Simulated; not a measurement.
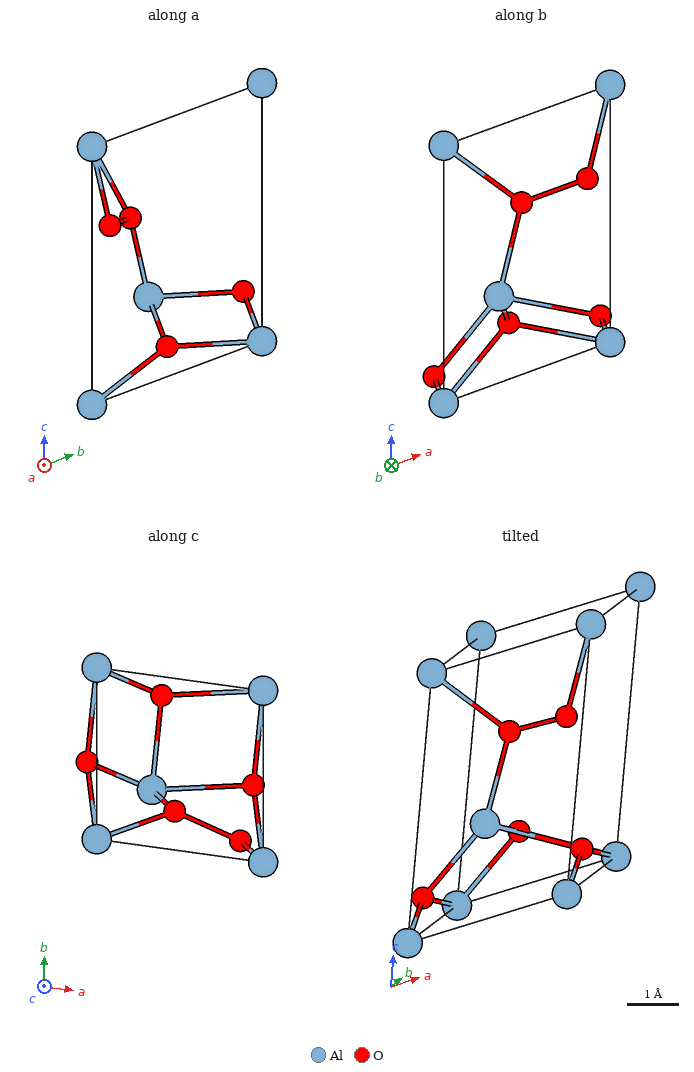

Ball-and-stick drawing of the structure, looking along the a axis, along the b axis, along the c axis and slightly off an axis. Atoms at the boundary of the unit cell (the box) are drawn once for each face, edge or corner they touch.

Lattice parameters: a = 3.4787 Å, b = 3.5636 Å, c = 5.3449 Å, α = 70.964°, β = 71.435°, γ = 91.109°.

**Record the structure as a CIF in P1 with every atom of the cell, with free fractional coordinates to two decimals.**

```cif
data_structure
_symmetry_space_group_name_H-M 'P 1'
_symmetry_Int_Tables_number 1
_cell_length_a 3.4787
_cell_length_b 3.5636
_cell_length_c 5.3449
_cell_angle_alpha 70.964
_cell_angle_beta 71.435
_cell_angle_gamma 91.109
_cell_volume 58.81
loop_
_atom_site_label
_atom_site_type_symbol
_atom_site_fract_x
_atom_site_fract_y
_atom_site_fract_z
_atom_site_occupancy
Al1 Al 0.00 0.00 0.00 1
Al2 Al 0.33 0.33 0.34 1
O1 O 0.47 0.23 0.67 1
O2 O 0.39 0.89 0.22 1
O3 O 0.86 0.11 0.67 1
O4 O 0.94 0.44 0.12 1
```

It goes back to a textbook structure type filled with these elements (whether it is the usual form wasn't checked). The final geometry of a relaxation with the program, DFT PBE, scalar-relativistic, plane waves, PAW is shown.

Time and hardware: the PBE cell relaxation behind this (6 atoms in its input) needed 4.4 min (wall time) on one thread of Intel Xeon 6975P-C (Granite Rapids), with a peak memory of 0.49 GiB. The command was `dft run input.yaml --threads 1 --pin off --max-ram 2560MiB --backend cpu --events-out ev --progress --plain --runs-dir out`. The host was shared with other jobs. The program was a development build.
